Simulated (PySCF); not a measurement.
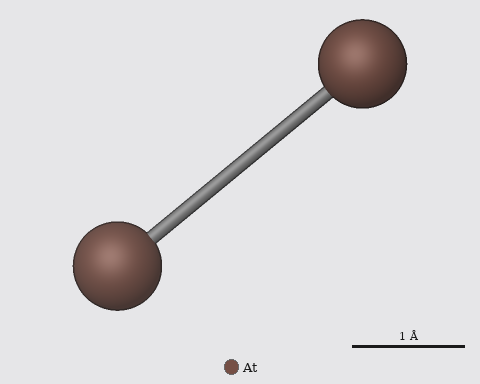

A diatomic species, drawn at its CCSD/def2-TZVPP bond length. The species is neutral and a spin singlet. Program: PySCF 2.14.0; At def2-TZVPP with ECP60; scalar-relativistic core potentials.

Give the equilibrium distance, the harmonic wavenumber and the dissociation energy to ground-configuration atoms with B97-3/def2-SVP; BP86/def2-SVP; CCSD(T)/def2-SVP; CCSD/def2-SVP; CCSD/def2-TZVPP; PBE0/def2-TZVPP; r2SCAN/def2-SVP; r2SCAN/def2-TZVPP; revPBE/def2-SVP.

The species is At₂.

```csv
level,r_e (Å),ω_e (cm⁻¹),D_e (eV)
B97-3/def2-SVP,2.893,154,1.53
BP86/def2-SVP,2.912,147,1.87
CCSD(T)/def2-SVP,2.934,145,1.36
CCSD/def2-SVP,2.925,149,1.27
CCSD/def2-TZVPP,2.847,162,1.53
PBE0/def2-TZVPP,2.834,163,1.85
r2SCAN/def2-SVP,2.891,154,1.70
r2SCAN/def2-TZVPP,2.852,159,1.81
revPBE/def2-SVP,2.918,146,1.72
```

The run warned: spin symmetry breaks on the stretched side.
